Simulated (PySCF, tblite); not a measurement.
# CH₅BrNSi₄ radical: geometry, infrared bands and EPR parameters

Aim: predict the infrared bands and EPR parameters of CH₅BrNSi₄ radical (`N#C[Si@@H]1[SiH2][SiH2][Si]1Br`).

The runs use tblite 0.8.0 and PySCF 2.14.0, with density-fitted response routines of our own; the level of theory stands in each step. All values are computed, except where a source is named. Atoms are numbered from 0 throughout.

## (1) Starting geometry

12 atoms, charge 0, multiplicity 2; geometry from: force field or distance geometry start.

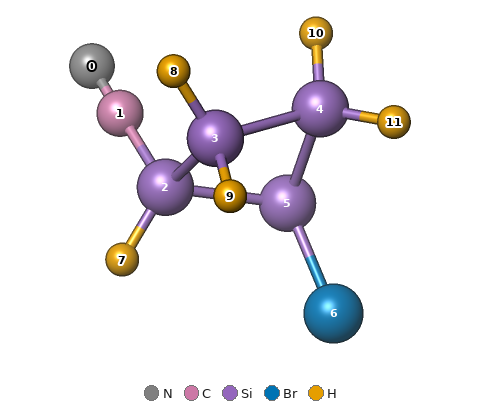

The starting geometry (nitrogen grey, carbon pink, silicon purple, bromine blue, hydrogen amber), atoms numbered.

## (2) Relaxing the molecule with GFN2-xTB

What the job is given:

```
{"job": {"kind": "relax", "xc": "GFN2-xTB", "basis": "xTB"}, "charge": 0, "multiplicity": 2}
N      3.041300    -1.256600    -1.478600
C      2.355200    -0.513500    -0.894200
Si     1.254200     0.649900     0.022000
Si    -0.203600    -0.464500     1.346100
Si    -1.558100    -0.686500    -0.459900
Si    -0.525100     1.169700    -1.361400
Br    -1.523200     3.024500    -0.667800
H      1.916700     1.843300     0.638500
H      0.317700    -1.762100     1.897000
H     -0.802300     0.386300     2.418600
H     -1.259800    -1.893400    -1.283000
H     -3.011900    -0.497700    -0.203200
```

The run is started by

```sh
$ OMP_NUM_THREADS=1 python probes_run.py task.json out
```

One launch serves the whole session: the jobs run in the order shown.

Output:

```text
step      E/eV     max force
  0    -502.97499    2.441
  1    -503.00278    7.488
  2    -503.23035    0.765
  3    -503.26107    0.638
  4    -503.36584    0.380
  5    -503.38722    0.486
  6    -503.41244    0.528
  7    -503.44215    0.511
  8    -503.47327    0.387
  9    -503.48656    0.212
 10    -503.49032    0.162
 11    -503.49382    0.120
 12    -503.49718    0.170
 13    -503.50161    0.199
 14    -503.50485    0.147
 15    -503.50691    0.117
 16    -503.50842    0.097
 17    -503.50994    0.114
 18    -503.51110    0.114
 19    -503.51178    0.067
 20    -503.51220    0.058
 21    -503.51268    0.078
 22    -503.51340    0.093
 23    -503.51427    0.113
 24    -503.51499    0.082
 25    -503.51547    0.048
 26    -503.51588    0.065
 27    -503.51641    0.075
 28    -503.51706    0.089
 29    -503.51773    0.086
 30    -503.51836    0.086
 31    -503.51902    0.090
 32    -503.51962    0.089
 33    -503.52007    0.061
 34    -503.52036    0.047
 35    -503.52064    0.059
 36    -503.52107    0.107
 37    -503.52186    0.163
 38    -503.52314    0.191
 39    -503.52459    0.150
 40    -503.52556    0.072
 41    -503.52607    0.062
 42    -503.52655    0.068
 43    -503.52716    0.097
 44    -503.52790    0.086
 45    -503.52859    0.094
 46    -503.52914    0.086
 47    -503.52967    0.079
 48    -503.53026    0.087
 49    -503.53076    0.055
 50    -503.53111    0.045
 51    -503.53144    0.056
 52    -503.53190    0.094
 53    -503.53253    0.112
 54    -503.53317    0.087
 55    -503.53357    0.050
 56    -503.53377    0.043
 57    -503.53400    0.051
 58    -503.53440    0.066
 59    -503.53491    0.070
 60    -503.53539    0.092
 61    -503.53576    0.094
 62    -503.53612    0.078
 63    -503.53655    0.063
 64    -503.53700    0.055
 65    -503.53722    0.032
 66    -503.53733    0.025
 67    -503.53742    0.028
 68    -503.53756    0.033
 69    -503.53778    0.034
 70    -503.53811    0.034
 71    -503.53851    0.037
 72    -503.53897    0.042
 73    -503.53946    0.048
 74    -503.53984    0.045
 75    -503.54000    0.030
 76    -503.54008    0.036
 77    -503.54013    0.025
 78    -503.54021    0.027
 79    -503.54040    0.058
 80    -503.54071    0.059
 81    -503.54104    0.058
 82    -503.54123    0.036
 83    -503.54131    0.029
 84    -503.54135    0.017
 85    -503.54140    0.019
 86    -503.54147    0.042
 87    -503.54153    0.032
 88    -503.54156    0.026
 89    -503.54157    0.009
```

Step by step: (not every step is listed)

| step | energy from step 0 (eV) | largest force (eV/Å) |
| --- | --- | --- |
| 0 | 0.0000 | 2.4406 |
| 1 | -0.0278 | 7.4882 |
| 2 | -0.2554 | 0.7649 |
| 3 | -0.2861 | 0.6376 |
| 4 | -0.3909 | 0.3797 |
| 5 | -0.4122 | 0.4855 |
| 6 | -0.4375 | 0.5280 |
| 7 | -0.4672 | 0.5110 |
| 8 | -0.4983 | 0.3871 |
| 15 | -0.5319 | 0.1171 |
| 22 | -0.5384 | 0.0931 |
| 29 | -0.5427 | 0.0857 |
| 36 | -0.5461 | 0.1074 |
| 43 | -0.5522 | 0.0970 |
| 50 | -0.5561 | 0.0454 |
| 57 | -0.5590 | 0.0510 |
| 64 | -0.5620 | 0.0547 |
| 71 | -0.5635 | 0.0365 |
| 78 | -0.5652 | 0.0271 |
| 84 | -0.5664 | 0.0175 |
| 85 | -0.5664 | 0.0193 |
| 86 | -0.5665 | 0.0423 |
| 87 | -0.5665 | 0.0323 |
| 88 | -0.5666 | 0.0258 |
| 89 | -0.5666 | 0.0095 |

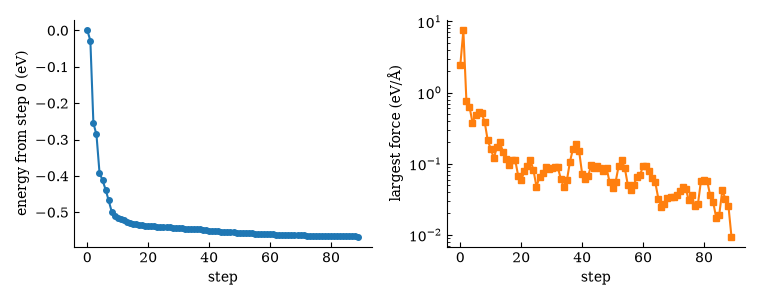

Energy and largest force along the relaxation.

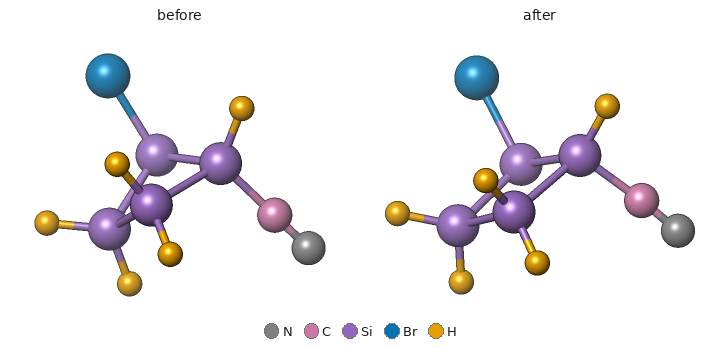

The geometry before (left) and after (right).

Distances of close pairs at the start and the end, largest changes first:

| bond | before (Å) | after (Å) | change (Å) |
| --- | --- | --- | --- |
| Si5–Br6 | 2.218 | 2.325 | +0.108 |
| Si2–Si3 | 2.263 | 2.360 | +0.097 |
| Si4–Si5 | 2.308 | 2.391 | +0.083 |
| Si3–Si4 | 2.268 | 2.347 | +0.078 |
| Si2–Si5 | 2.313 | 2.388 | +0.075 |
| Si3–H8 | 1.503 | 1.462 | -0.041 |
| Si3–H9 | 1.494 | 1.464 | -0.030 |
| Si2–H7 | 1.498 | 1.469 | -0.029 |

The final coordinates are the input of the step that follows.

## (3) Harmonic vibrations with GFN2-xTB

What the job is given:

```
{"job": {"kind": "ir", "xc": "GFN2-xTB", "basis": "xTB"}, "charge": 0, "multiplicity": 2}
N      3.314209    -0.917704    -1.251006
C      2.552945    -0.224181    -0.744388
Si     1.250127     0.805189     0.098205
Si    -0.160452    -0.654796     1.300976
Si    -1.820033    -0.632998    -0.358034
Si    -0.473975     0.944731    -1.548079
Br    -1.443039     3.048243    -1.341590
H      2.062500     1.841277     0.748892
H      0.421471    -1.960414     1.605474
H     -0.584527    -0.069832     2.574775
H     -1.926140    -1.854830    -1.163802
H     -3.191889    -0.325371     0.052548
```

Output:

```text
mode    cm-1     km/mol
  1      28.1      4.30
  2      52.1      9.15
  3      67.8      5.03
  4      83.4      2.82
  5     110.5      1.93
  6     205.6      0.82
  7     258.9      5.59
  8     273.9      6.53
  9     282.4     13.09
 10     302.8      3.69
 11     325.6      9.85
 12     340.6     11.82
 13     347.8      0.12
 14     371.0     18.38
 15     388.4      5.03
 16     423.3      7.42
 17     428.3      4.88
 18     469.7     12.06
 19     513.3    223.68
 20     569.6    314.07
 21     621.5     10.24
 22     649.9     78.85
 23     791.2    359.43
 24     820.4    280.70
 25    2183.9    196.49
 26    2193.1    153.90
 27    2218.4    128.28
 28    2224.8    383.98
 29    2245.2    368.96
 30    2319.0    156.66
```

Hardware: 1 thread of Intel Xeon at 2.60GHz, shared host.

Which atoms move in the most intense modes:

| cm⁻¹ | km/mol | atoms |
| --- | --- | --- |
| 513 | 223.7 | H9 38 %, H7 22 %, H8 12 % |
| 570 | 314.1 | H10 42 %, H9 20 %, H11 17 % |
| 791 | 359.4 | H9 40 %, H8 37 % |
| 820 | 280.7 | H11 38 %, H10 38 % |
| 2184 | 196.5 | H7 96 % |
| 2225 | 384.0 | H9 84 % |
| 2245 | 369.0 | H8 91 % |
| 2319 | 156.7 | C1 57 %, N0 42 % |

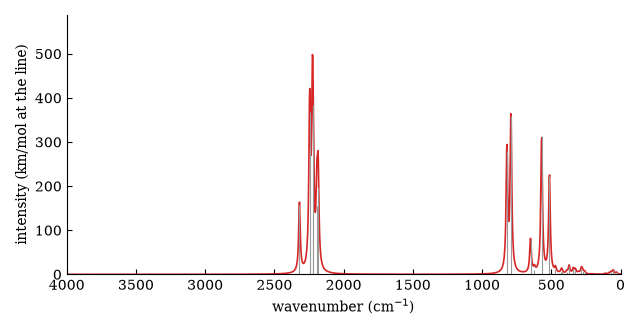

The infrared spectrum from these modes, unscaled. Lines are broadened to a width of 14 cm⁻¹ (Lorentzian).

## (4) EPR parameters: B3LYP/def2-TZVP-core+pcH-1

Settings changed since step 3:

```diff
@@ -1,2 +1,2 @@
-{"job": {"kind": "ir", "xc": "GFN2-xTB", "basis": "xTB"}, "charge": 0, "multiplicity": 2}
+{"job": {"kind": "epr", "basis": "pcH-1"}, "charge": 0, "multiplicity": 2}
 N      3.314209    -0.917704    -1.251006
```

Method: UKS B3LYP, def2-TZVP-core on Br, pcH-1 on C H N Si, non-relativistic, mean-field spin-orbit, GIAO.

Output:

```text
UKS, coarse grid
  cycle   1  E = -3828.00058669  |g| = 1.59e+00
  cycle   2  E = -3827.83750737  |g| = 8.14e-01
  cycle   3  E = -3827.64943265  |g| = 1.00e+00
  cycle   4  E = -3828.08054985  |g| = 1.45e-01
  cycle   5  E = -3828.08534365  |g| = 5.25e-02
  cycle   6  E = -3828.08674803  |g| = 1.99e-02
  cycle   7  E = -3828.08693196  |g| = 3.90e-03
  cycle   8  E = -3828.08694186  |g| = 1.17e-03
  cycle   9  E = -3828.08694098  |g| = 3.51e-04
UKS, final grid
  cycle   1  E = -3828.08694094  |g| = 2.48e-04
  cycle   2  E = -3828.08694088  |g| = 4.71e-04
  cycle   3  E = -3828.08694098  |g| = 1.08e-04
  cycle   4  E = -3828.08694098  |g| = 3.60e-05
  cycle   5  E = -3828.08694099  |g| = 8.44e-06
E = -3828.08694099 Eh   <S^2> = 0.7530 (exact 0.7500)
g shifts (ppm)      1          2          3
  rmc          -168       -168       -168
  gc              5         56         59
  oz_so        -171      25400      47184
  total        -330      25293      47075
hyperfine (MHz)  atom isotope    a_iso     a_fc   dipolar eigenvalues
    0   14N      -0.00       0.00     -0.40      0.01      0.39
    1   13C       0.65       0.66     -0.65     -0.41      1.05
    2  29Si     -34.09     -34.22    -23.80     11.55     12.25
    3  29Si     -81.71     -81.82     -8.79      3.16      5.63
    4  29Si     -45.54     -45.52    -26.70     12.86     13.84
    5  29Si    -453.85    -451.33   -141.71     69.76     71.95
    6  79Br      16.35      10.37    -97.81    -81.05    178.86
    7    1H       4.07       4.05     -2.21     -0.31      2.52
    8    1H      56.89      56.90     -1.26     -0.18      1.45
    9    1H       9.26       9.27     -1.13     -0.30      1.43
   10    1H      -2.74      -2.76     -2.26     -1.35      3.61
   11    1H      11.03      11.01     -2.49     -0.31      2.80
```

Run time: 4 min. Hardware: 1 thread of Intel Xeon at 2.60GHz, shared host; peak memory 1.6 GiB.

Principal g values 2.00199, 2.02761, 2.04939; g(iso) = 2.02633, against 2.00232 for a free electron.

Hyperfine couplings, nucleus by nucleus at this fixed geometry (no averaging over rotations):

| nuclei | isotope | a(iso) (MHz) | a(iso) (G, at g = 2.0023) | largest dipolar term (MHz) |
| --- | --- | --- | --- | --- |
| Si5 | 29Si | -453.8 | -161.9 | -141.7 |
| Si3 | 29Si | -81.7 | -29.2 | -8.8 |
| H8 | 1H | 56.9 | 20.3 | 1.4 |
| Si4 | 29Si | -45.5 | -16.3 | -26.7 |
| Si2 | 29Si | -34.1 | -12.2 | -23.8 |
| Br6 | 79Br | 16.3 | 5.8 | 178.9 |
| H11 | 1H | 11.0 | 3.9 | 2.8 |
| H9 | 1H | 9.3 | 3.3 | 1.4 |
| H7 | 1H | 4.1 | 1.5 | 2.5 |
| H10 | 1H | -2.7 | -1.0 | 3.6 |
| C1 | 13C | 0.7 | 0.2 | 1.1 |
| N0 | 14N | 0.0 | 0.0 | -0.4 |

Mulliken spin populations:

| atom | value (e) |
| --- | --- |
| N0 | 0.00 |
| C1 | 0.00 |
| Si2 | 0.06 |
| Si3 | 0.03 |
| Si4 | 0.07 |
| Si5 | 0.72 |
| Br6 | 0.07 |
| H7 | 0.00 |
| H8 | 0.03 |
| H9 | 0.01 |
| H10 | 0.00 |
| H11 | 0.00 |

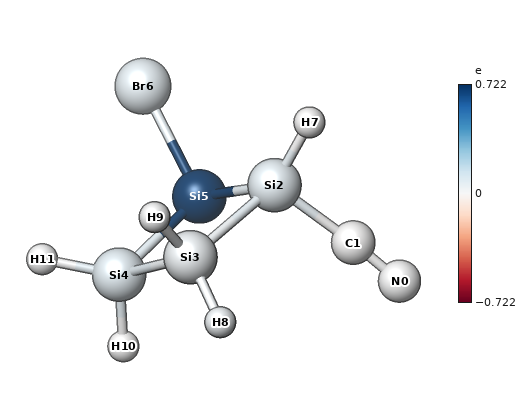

Mulliken spin populations, as colours on the atoms.

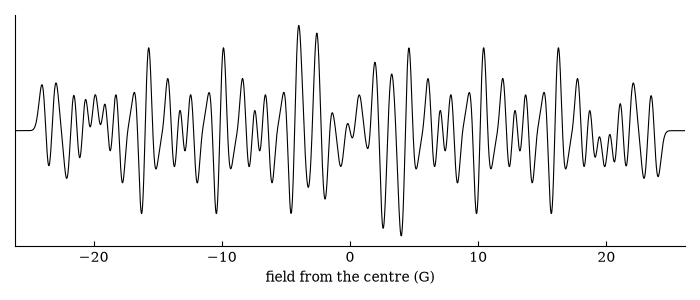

First-order isotropic spectrum (first derivative, main isotopes with spin only, couplings over 0.8 MHz, Gaussian width 0.3 G; couplings of the frozen geometry, rotation of groups not averaged beyond the rows shown).

Orbitals, density, ELF and potential are computed afterwards from the orbital file.

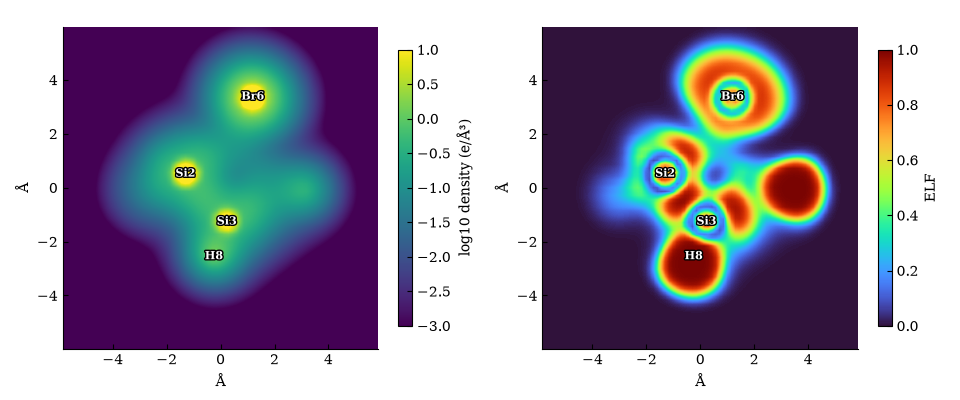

Density (left) and ELF (right) in a plane through or near 4 of the atoms.

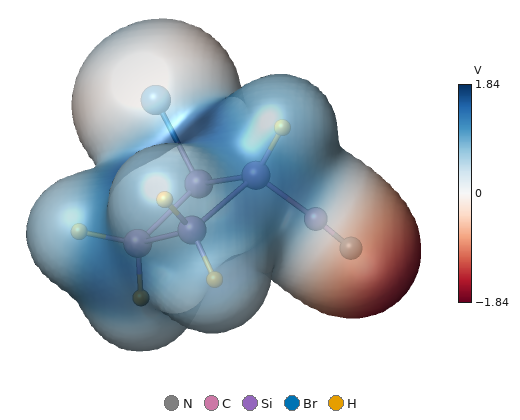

Electrostatic potential on the surface of density 0.002 e/bohr³; red is low, blue high. It runs from -1.63 V near N0 to 1.84 V near Si3.

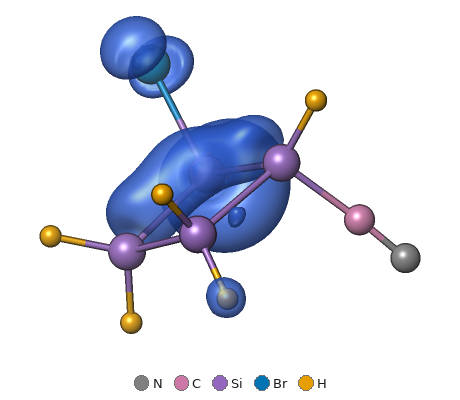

Spin density at ±0.02 e/Å³ (alpha excess blue, beta excess red).

## (5) Results

| quantity | value |
| --- | --- |
| strongest single infrared mode (GFN2-xTB) | 2225 cm⁻¹, 384 km/mol |
| zero-point energy (GFN2-xTB) | 31.6 kcal/mol |
| g(iso) (B3LYP) | 2.02633 |
| ⟨S²⟩ | 0.753 (exact 0.75) |
| largest a(iso) | 29Si on Si5, -453.8 MHz |
| potential on the surface of density 0.002 e/bohr³, 1st and 99th percentile | -1.63 V and 1.84 V |

Over 89 steps the energy fell by 0.567 eV; of the close pairs, Si5–Br6 changed most, 2.218 to 2.325 Å. All 30 modes are real, so the xTB geometry is a minimum. The strongest single mode, at 2225 cm⁻¹, moves mainly H9. Unscaled tight-binding wavenumbers are off by several per cent, some by more. Its intensities can rank the bands wrongly. Si5 carries the largest spin population, 0.72 e. The isotropic g lies 24.0 ppt above the free-electron value. The hyperfine terms hold no scalar relativity, which the heavier nuclei need.
